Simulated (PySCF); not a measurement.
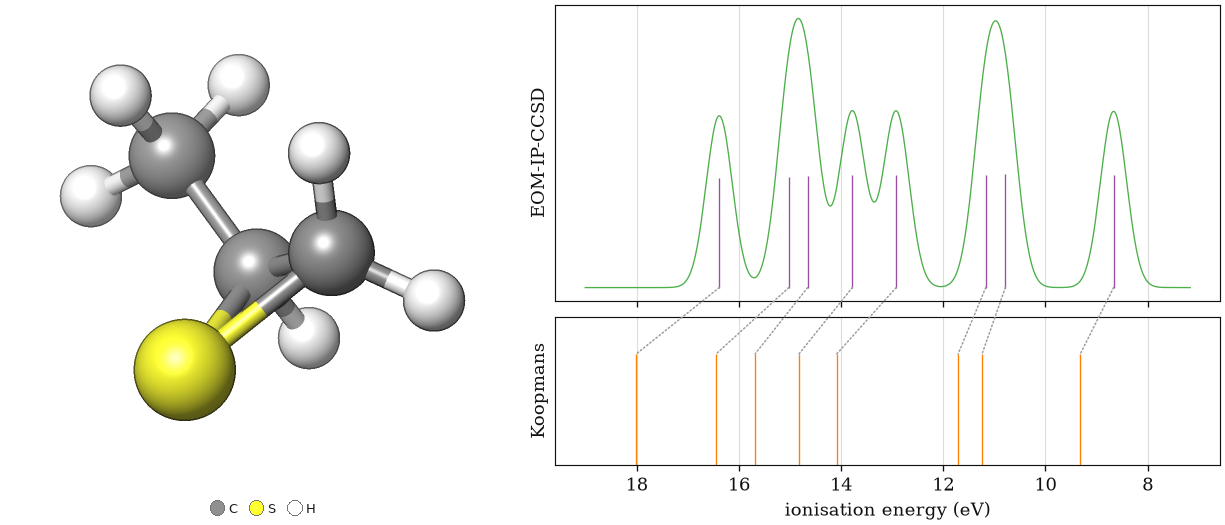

Valence photoelectron lines of C₃H₆S, SMILES C[C@H]1CS1: vertical EOM-IP-CCSD/aug-cc-pVDZ (frozen core, PySCF 2.14.0, at a PBE0-D3(BJ)/def2-SVP geometry (no frequency check); 8 lines, one for each of the 8 highest orbitals, so a line of a deeper orbital can be missing among them) above, Hartree-Fock orbital energies with the sign turned below, non-relativistic; dotted lines join each line to its leading orbital. Stick heights are one-hole weights (summed over degenerate lines), not cross-sections; Gaussian width 0.60 eV.

**Do correlation and relaxation change the order of the lines?**

Not among these holes, which come in the order of the orbitals, HOMO, HOMO−1, HOMO−2, HOMO−3, HOMO−4, HOMO−5, HOMO−6, HOMO−7.

**List the lines.**

```csv
hole,EOM-IP-CCSD (eV),Koopmans (eV),one-hole weight
HOMO,8.67,9.32,0.96
HOMO-1,10.79,11.24,0.96
HOMO-2,11.17,11.71,0.96
HOMO-3,12.92,14.09,0.96
HOMO-4,13.78,14.82,0.95
HOMO-5,14.66,15.68,0.95
HOMO-6,15.02,16.45,0.94
HOMO-7,16.38,18.01,0.93
```

Known limits of this run: small basis, so the lines can lie some tenths of an eV too low.

Time and hardware: the PySCF run behind this (10 atoms in its input) needed 3.4 min of wall time on one thread of Arm Neoverse V1, with a peak memory of 2.6 GiB. The host was shared with other jobs.
